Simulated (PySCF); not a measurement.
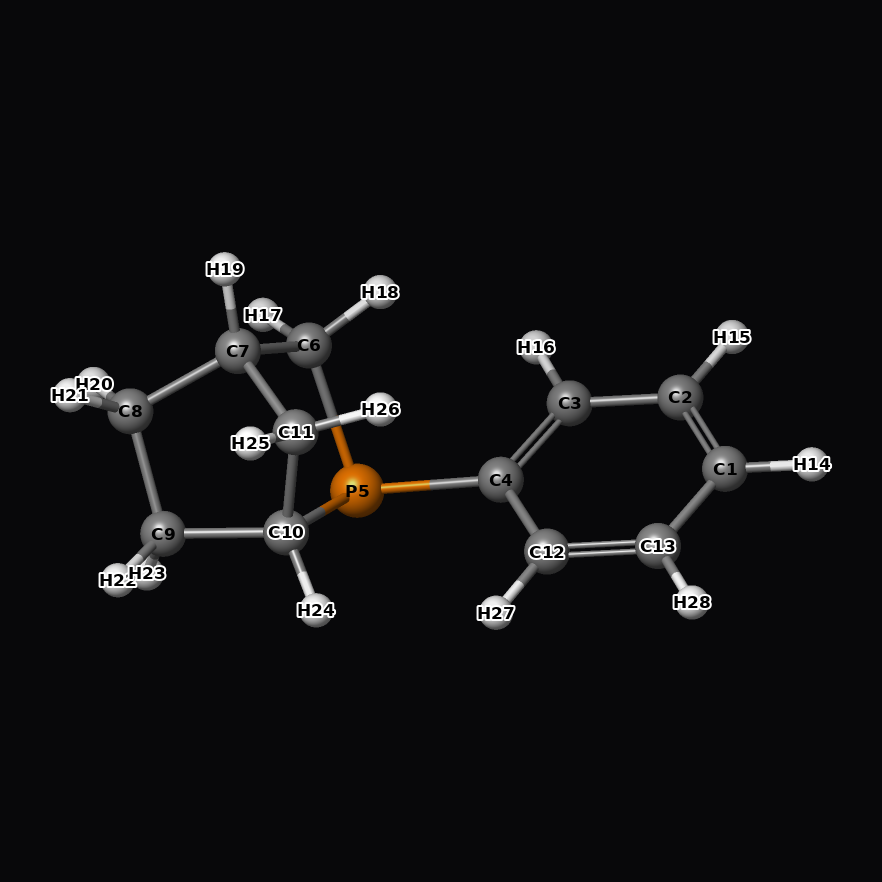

The computed structure is the end point of a PBE0-D3(BJ)/def2-SVP optimisation. No frequency run is at hand to confirm it as a minimum. Properties computed with B3LYP/pcJ-1 indirect spin-spin coupling, non-relativistic, gas phase (PySCF 2.14.0). Isotopes: 13C, 1H, 31P.

Give the spin–spin coupling constants of these pairs, with the number of bonds between them: P5/C10, P5/C6, C3/P5, P5/H24, P5/C7, P5/C12, P5/H27, P5/H16.

```tsv
pair	bonds apart	J (Hz)
P5, C10	1	−26.3
P5, C6	1	−33.9
C3, P5	2	20.7
P5, H24	2	16.9
P5, C7	2	−2.7
P5, C12	2	8.8
P5, H27	3	3.1
P5, H16	3	7.0
```

The B3LYP/pcJ-1 indirect spin-spin coupling run behind this (28 atoms in its input) needed 12 min of wall time on one thread of Arm Neoverse V1, with a peak memory of 2.4 GiB. The host was shared with other jobs.
